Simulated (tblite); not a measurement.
## Run report: C5H11O2Si, geometry relaxation (part 1 of 2)

- system: C5H11O2Si, multiplicity 2
- method: GFN2-xTB geometry optimisation, gas phase (tblite 0.8.0)

It belongs to a series of runs on one base structure; here: H added to sp2 C.

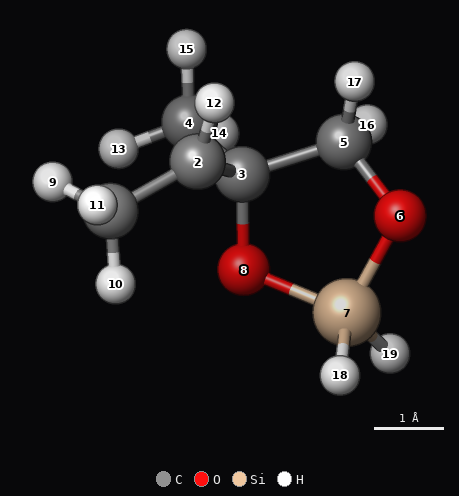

Fig. 1: The starting structure (ball-and-stick view, seen at a tilt; atoms are numbered from 1 in the order of the input). Bond lengths as drawn: C–C 1.50 to 1.56 Å, C–H 1.07 to 1.11 Å, C–O 1.44 Å, H–Si 1.49 Å and O–Si 1.67 to 1.69 Å.

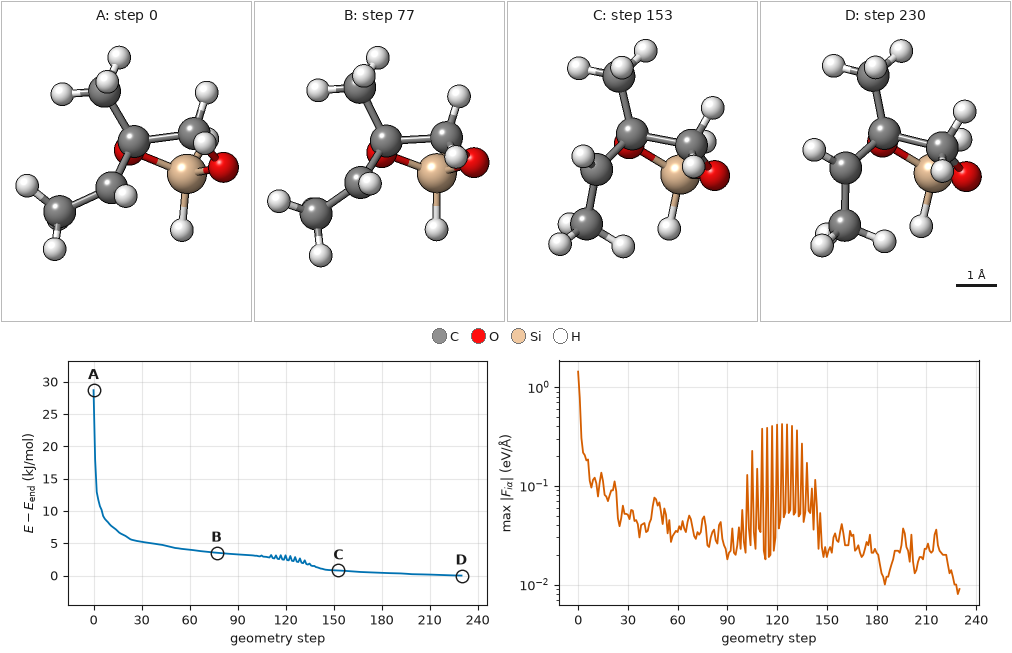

Fig. 2: Frames of the relaxation (ball-and-stick view, seen at a tilt) above the curves, on which the letters mark them (steps are counted from 0).

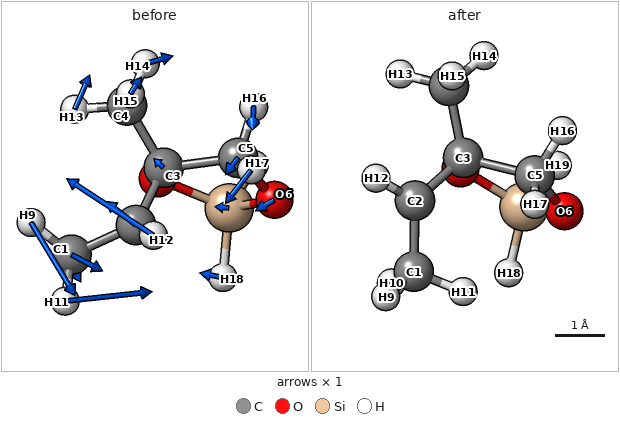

Fig. 3: Before (left) and after (right) the relaxation, at one scale (ball-and-stick view, seen at a tilt). The blue arrows give the displacements, at true length. The atom that moves furthest after the best rigid fit is H12 (2.20 Å). By element the largest moves are H 2.20 Å, C 0.81 Å, O 0.47 Å, Si 0.31 Å. Among the contacts that change: Si7–O8 1.687 → 1.627 Å, C5–O6 1.445 → 1.392 Å, C1–C2 1.507 → 1.476 Å, Si7–H18 1.485 → 1.454 Å. Among the angles that change: C5–O6–Si7 106.5° → 112.0°, C3–O8–Si7 108.7° → 113.7°, H13–C4–H14 104.5° → 108.6°. Over 230 geometry steps the energy falls by 28.7 kJ/mol. Largest force component: 1.4 eV/Å at the start, 0.009 eV/Å at the end. (Atoms are counted from 1 in the order of the input.)

The input and output of the run follow.

**Input file**
```
{"job": {"kind": "relax", "xc": "GFN2-xTB", "basis": "xTB"}, "charge": 0, "multiplicity": 2}
C      2.059400    -1.172900    -0.040500
C      1.165600    -0.094500    -0.597400
C     -0.070000     0.337700     0.143200
C      0.306500     1.204900     1.340800
C     -1.065500     1.126600    -0.770300
O     -1.891300     0.173100    -1.475000
Si    -2.021600    -1.165600    -0.483900
O     -0.787400    -0.814800     0.611400
H      2.624500    -0.802400     0.818700
H      1.472000    -2.049300     0.270900
H      2.760100    -1.492100    -0.807900
H      1.584900     0.554000    -1.343100
H      0.931700     0.637600     2.059800
H     -0.578800     1.492700     1.914100
H      0.840000     2.113100     1.051700
H     -1.733400     1.780100    -0.182200
H     -0.543200     1.761000    -1.505700
H     -1.731900    -2.417000    -1.229400
H     -3.331600    -1.162900     0.217400
```

The first line tells a small driver script what to run in tblite; the rest is the geometry in Å.

Run as:
```bash
OMP_NUM_THREADS=1 python <driver script> task.json out
```

**What the program printed**
```
step      E/eV     max force
  0    -712.97358    1.692
  1    -713.08525    0.917
  2    -713.13699    0.410
  3    -713.14976    0.269
  4    -713.15976    0.221
  5    -713.16537    0.208
  6    -713.17539    0.230
  7    -713.17981    0.140
  8    -713.18274    0.126
  9    -713.18532    0.133
 10    -713.18853    0.149
 11    -713.19118    0.115
 12    -713.19312    0.096
 13    -713.19484    0.109
 14    -713.19702    0.138
 15    -713.19961    0.151
 16    -713.20196    0.105
 17    -713.20362    0.115
 18    -713.20486    0.097
 19    -713.20606    0.089
 20    -713.20745    0.105
 21    -713.20920    0.107
 22    -713.21114    0.126
 23    -713.21271    0.096
 24    -713.21365    0.065
 25    -713.21430    0.054
 26    -713.21491    0.052
 27    -713.21545    0.073
 28    -713.21591    0.062
 29    -713.21634    0.067
 30    -713.21678    0.065
 31    -713.21724    0.051
 32    -713.21765    0.058
 33    -713.21801    0.060
 34    -713.21839    0.048
 35    -713.21880    0.054
 36    -713.21918    0.046
 37    -713.21950    0.039
 38    -713.21984    0.052
 39    -713.22027    0.052
 40    -713.22072    0.055
 41    -713.22110    0.040
 42    -713.22142    0.044
 43    -713.22181    0.050
 44    -713.22237    0.059
 45    -713.22305    0.069
 46    -713.22368    0.083
 47    -713.22423    0.080
 48    -713.22486    0.075
 49    -713.22561    0.088
 50    -713.22629    0.075
 51    -713.22673    0.057
 52    -713.22699    0.077
 53    -713.22732    0.059
 54    -713.22776    0.038
 55    -713.22814    0.051
 56    -713.22840    0.031
 57    -713.22860    0.034
 58    -713.22881    0.035
 59    -713.22906    0.037
 60    -713.22936    0.041
 61    -713.22970    0.045
 62    -713.23009    0.044
 63    -713.23047    0.049
 64    -713.23082    0.037
 65    -713.23115    0.044
 66    -713.23149    0.045
 67    -713.23181    0.051
 68    -713.23209    0.052
 69    -713.23232    0.043
 70    -713.23256    0.038
 71    -713.23283    0.034
 72    -713.23330    0.040
 73    -713.23350    0.033
 74    -713.23377    0.035
 75    -713.23394    0.047
 76    -713.23414    0.053
 77    -713.23435    0.045
 78    -713.23458    0.029
 79    -713.23478    0.032
 80    -713.23500    0.038
 81    -713.23527    0.044
 82    -713.23555    0.037
 83    -713.23578    0.030
 84    -713.23595    0.042
 85    -713.23616    0.045
 86    -713.23642    0.047
 87    -713.23672    0.033
 88    -713.23683    0.031
 89    -713.23694    0.028
 90    -713.23705    0.027
 91    -713.23720    0.030
 92    -713.23733    0.027
 93    -713.23741    0.047
 94    -713.23754    0.023
 95    -713.23769    0.028
 96    -713.23807    0.031
 97    -713.23827    0.043
 98    -713.23839    0.030
 99    -713.23854    0.067
100    -713.23878    0.035
101    -713.23922    0.026
102    -713.23920    0.138
103    -713.23991    0.041
104    -713.24026    0.033
105    -713.23879    0.243
106    -713.24062    0.055
107    -713.24084    0.030
108    -713.24100    0.158
109    -713.24160    0.040
110    -713.24200    0.035
111    -713.23802    0.384
112    -713.24300    0.032
113    -713.24351    0.025
114    -713.23865    0.404
115    -713.24412    0.025
116    -713.24460    0.025
117    -713.23831    0.443
118    -713.24516    0.027
119    -713.24559    0.032
120    -713.23852    0.468
121    -713.24617    0.039
122    -713.24660    0.046
123    -713.23961    0.480
124    -713.24729    0.050
125    -713.24779    0.056
126    -713.24130    0.478
127    -713.24868    0.056
128    -713.24928    0.061
129    -713.24346    0.462
130    -713.25043    0.061
131    -713.25115    0.068
132    -713.24654    0.415
133    -713.25256    0.062
134    -713.25335    0.065
135    -713.25174    0.303
136    -713.25498    0.055
137    -713.25569    0.061
138    -713.25553    0.188
139    -713.25736    0.068
140    -713.25792    0.066
141    -713.25881    0.122
142    -713.25980    0.045
143    -713.26017    0.136
144    -713.26098    0.078
145    -713.26160    0.032
146    -713.26190    0.060
147    -713.26214    0.029
148    -713.26231    0.022
149    -713.26244    0.030
150    -713.26250    0.027
151    -713.26265    0.022
152    -713.26276    0.025
153    -713.26284    0.026
154    -713.26293    0.031
155    -713.26306    0.033
156    -713.26322    0.031
157    -713.26342    0.036
158    -713.26362    0.035
159    -713.26385    0.046
160    -713.26409    0.036
161    -713.26436    0.038
162    -713.26453    0.033
163    -713.26475    0.029
164    -713.26492    0.044
165    -713.26504    0.036
166    -713.26516    0.036
167    -713.26526    0.024
168    -713.26540    0.030
169    -713.26548    0.030
170    -713.26560    0.027
171    -713.26569    0.024
172    -713.26579    0.024
173    -713.26590    0.025
174    -713.26604    0.028
175    -713.26618    0.028
176    -713.26629    0.040
177    -713.26641    0.027
178    -713.26653    0.028
179    -713.26668    0.027
180    -713.26678    0.022
181    -713.26688    0.023
182    -713.26695    0.017
183    -713.26700    0.014
184    -713.26705    0.015
185    -713.26710    0.013
186    -713.26715    0.015
187    -713.26719    0.014
188    -713.26724    0.014
189    -713.26729    0.016
190    -713.26736    0.022
191    -713.26745    0.028
192    -713.26757    0.028
193    -713.26770    0.027
194    -713.26784    0.025
195    -713.26801    0.029
196    -713.26821    0.042
197    -713.26844    0.039
198    -713.26864    0.035
199    -713.26878    0.025
200    -713.26886    0.020
201    -713.26890    0.045
202    -713.26896    0.023
203    -713.26901    0.017
204    -713.26907    0.017
205    -713.26910    0.021
206    -713.26914    0.024
207    -713.26918    0.025
208    -713.26923    0.025
209    -713.26931    0.025
210    -713.26940    0.026
211    -713.26950    0.029
212    -713.26960    0.028
213    -713.26969    0.023
214    -713.26979    0.027
215    -713.26983    0.050
216    -713.26995    0.038
217    -713.27004    0.028
218    -713.27028    0.025
219    -713.27036    0.022
220    -713.27048    0.021
221    -713.27058    0.021
222    -713.27065    0.021
223    -713.27071    0.018
224    -713.27076    0.018
225    -713.27080    0.019
226    -713.27085    0.017
227    -713.27089    0.014
228    -713.27093    0.012
229    -713.27096    0.010
230    -713.27099    0.010
```

**Trajectory as extended XYZ (Å, eV, eV/Å), 12 of the 231 frames kept, from step=0 to step=230**
```
19
Properties=species:S:1:pos:R:3:forces:R:3 step=0 energy=-712.97358
C     2.0594   -1.1729   -0.0405   -0.7580   0.2100  -0.4930
C     1.1656   -0.0945   -0.5974    0.1360  -0.4270   0.6460
C    -0.0700    0.3377    0.1432   -0.1530  -0.1090  -0.3630
C     0.3065    1.2049    1.3408    0.2640  -0.0130   1.1350
C    -1.0655    1.1266   -0.7703   -0.2490  -0.4340  -0.6660
O    -1.8913    0.1731   -1.4750    0.8930   0.0210   1.4370
Si   -2.0216   -1.1656   -0.4839    0.3290  -0.0170   0.2450
O    -0.7874   -0.8148    0.6114   -0.8290   0.3690  -1.2250
H     2.6245   -0.8024    0.8187   -0.0160  -0.0600   0.0330
H     1.4720   -2.0493    0.2709    0.1080   0.3870   0.0560
H     2.7601   -1.4921   -0.8079    0.0780   0.0420   0.0270
H     1.5849    0.5540   -1.3431   -0.1220   0.1010  -0.0610
H     0.9317    0.6376    2.0598   -0.1900   0.2050  -0.5850
H    -0.5788    1.4927    1.9141   -0.0520  -0.0080  -0.2490
H     0.8400    2.1131    1.0517   -0.0820  -0.2440  -0.1220
H    -1.7334    1.7801   -0.1822    0.2820  -0.3050  -0.0160
H    -0.5432    1.7610   -1.5057   -0.1220  -0.3620   0.1490
H    -1.7319   -2.4170   -1.2294   -0.0530   0.6100   0.2240
H    -3.3316   -1.1629    0.2174    0.5360   0.0350  -0.1710
19
Properties=species:S:1:pos:R:3:forces:R:3 step=21 energy=-713.20920
C     2.0125   -1.1567   -0.0637   -0.0160   0.0390  -0.0180
C     1.1803   -0.0420   -0.5591   -0.0260  -0.0250   0.0120
C    -0.0661    0.3518    0.1525    0.0380   0.0590  -0.0070
C     0.2682    1.1975    1.3938    0.0130   0.0180   0.0110
C    -1.0283    1.1078   -0.8012    0.0250  -0.0190  -0.0120
O    -1.8748    0.1644   -1.3876   -0.0220   0.0530   0.0040
Si   -1.9833   -1.1782   -0.4527    0.0250   0.0200   0.0120
O    -0.7784   -0.8018    0.5821    0.0430   0.0740  -0.0190
H     2.6218   -0.8333    0.7916    0.0120  -0.0500  -0.0180
H     1.3784   -1.9733    0.2879    0.0490   0.0460  -0.0110
H     2.6912   -1.5147   -0.8355   -0.0360  -0.0120   0.0200
H     1.5206    0.5699   -1.3770    0.0010  -0.0400   0.0630
H     0.9030    0.6208    2.0618   -0.0390  -0.0080  -0.0140
H    -0.6420    1.4707    1.9231    0.0040  -0.0260  -0.0330
H     0.7982    2.0969    1.0898   -0.0310   0.0070   0.0030
H    -1.6358    1.8333   -0.2448    0.0880  -0.0320  -0.0100
H    -0.4772    1.6273   -1.5893   -0.0510   0.0080   0.0200
H    -1.6893   -2.3150   -1.3003    0.0140  -0.0730  -0.0450
H    -3.2091   -1.2160    0.3212   -0.0900  -0.0400   0.0430
19
Properties=species:S:1:pos:R:3:forces:R:3 step=42 energy=-713.22142
C     2.0123   -1.1738   -0.0751    0.0030   0.0100   0.0030
C     1.2087   -0.0269   -0.5402   -0.0240  -0.0030   0.0000
C    -0.0530    0.3578    0.1454   -0.0150  -0.0010   0.0170
C     0.2309    1.2060    1.3975    0.0130   0.0180   0.0070
C    -1.0145    1.1159   -0.8128   -0.0080  -0.0120   0.0020
O    -1.9551    0.2112   -1.3064    0.0000  -0.0180  -0.0330
Si   -1.9821   -1.1790   -0.4365   -0.0080   0.0040  -0.0140
O    -0.7525   -0.8024    0.5670   -0.0120  -0.0090   0.0060
H     2.6982   -0.8741    0.7287    0.0210  -0.0070  -0.0130
H     1.3642   -1.9493    0.3320   -0.0030   0.0140  -0.0040
H     2.6180   -1.5821   -0.8823   -0.0100  -0.0020   0.0030
H     1.5839    0.6071   -1.3241    0.0020   0.0140   0.0330
H     0.8594    0.6450    2.0823    0.0260  -0.0210  -0.0080
H    -0.7031    1.4445    1.9002   -0.0130  -0.0050  -0.0110
H     0.7353    2.1232    1.1091    0.0230   0.0350   0.0140
H    -1.5390    1.9104   -0.2701    0.0040   0.0000  -0.0120
H    -0.4761    1.5591   -1.6542    0.0080  -0.0160   0.0090
H    -1.6531   -2.2817   -1.3285   -0.0350   0.0080   0.0150
H    -3.1924   -1.3014    0.3606    0.0290  -0.0110  -0.0120
```

The GFN2-xTB geometry optimisation behind this (19 atoms in its input) took 1.7 s of wall time on one thread of Arm Neoverse V1, with a peak memory of 0.18 GiB. The host was shared with other jobs.
